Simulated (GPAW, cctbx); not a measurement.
# Convergence of structure factors with the k-point mesh: MnI₂

MnI₂, trigonal, space group P3̄m1 (No. 164), a = 4.184 Å and c = 7.696 Å. Three structure factors of the conventional cell, by PBE in GPAW, with meshes from 2 × 2 × 1 to 5 × 5 × 3 at a cutoff of 450 eV. The cell and the atoms were relaxed with PBE first.

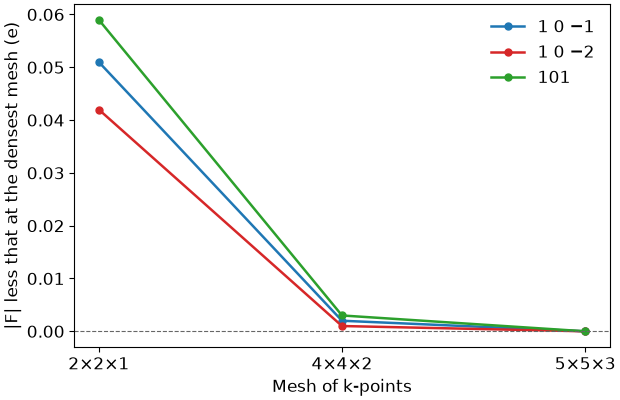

At 2 × 2 × 1 the worst of the three is off by 0.059 e from the last run. From 4 × 4 × 2 on, all three stay within 0.005 e of it. Bonding changes these structure factors by 0.13, 0.10 and 0.08 e, against which the error of the coarsest run isn't small.

Unless a measurement is named, the values are calculated.

What the underlying runs cost (MnI2), all on 1 thread of Intel Xeon at 2.80GHz (Skylake/Cascade Lake), shared host:

| program | run | level | atoms | k-mesh | cutoff | runs | wall time |
| --- | --- | --- | --- | --- | --- | --- | --- |
| GPAW | SCF and density | PBE, spin-polarised | 3 | 5×5×3 | 450 eV | 1 | 53 s |
| cctbx | structure factors | – | – | – | – | 3 | 0.8 to 0.91 s each |
| GPAW | SCF and density | PBE, spin-polarised | 3 | 2×2×1 | 450 eV | 1 | 22 s |
| GPAW | SCF and density | PBE, spin-polarised | 3 | 4×4×2 | 450 eV | 1 | 39 s |

Each time is that of one step. Some steps read the files of earlier runs, which need not all be listed here.
